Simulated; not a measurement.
# Simulated scanning tunnelling microscopy of two layers of 2H-GdCl₂

Constant-current images of two layers of 2H-GdCl₂, simulated with LDA, 18 × 18 k-points in the plane, at a sample bias of −2 V and +2 V. Heights count from the topmost atom.

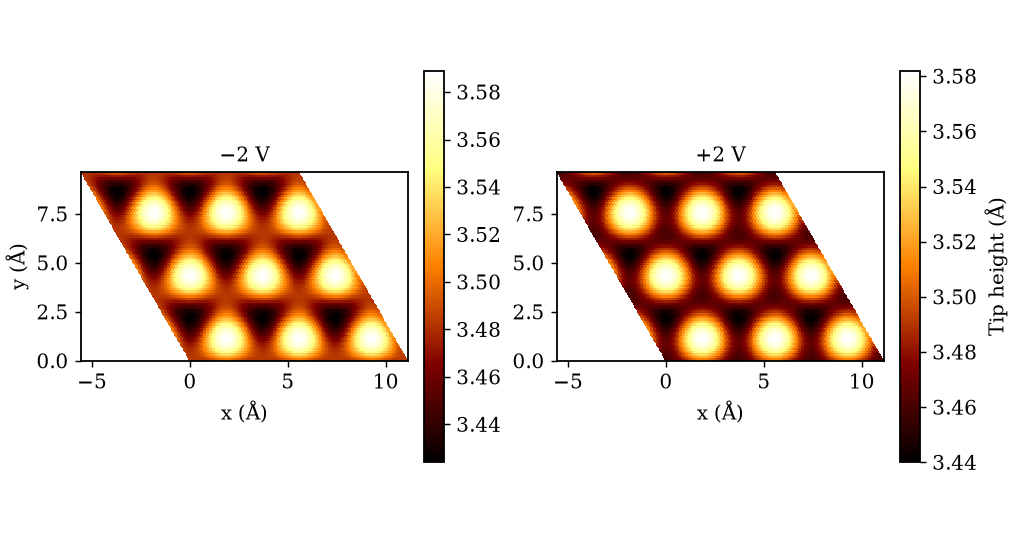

At −2 V, where electrons tunnel out of filled states of the sample, the tip stands highest over a Cl atom of the outermost layer, and its height varies by 0.17 Å. At +2 V, where electrons tunnel into empty states of the sample, the tip stands highest over a Cl atom of the outermost layer, and its height varies by 0.14 Å. Both polarities show the maximum at the same kind of site. The images rest on the density of states at the tip's centre (Tersoff–Hamann), without a real tip's shape or forces. Whether such a sheet can be made isn't tested here.

Measured cost: 1.9 min on 4 threads of Arm Neoverse V2, shared host (SCF and DOS, LDA, spin-polarised, GdCl2, 6 atoms, k-mesh 18×18×1, cutoff 420 eV).
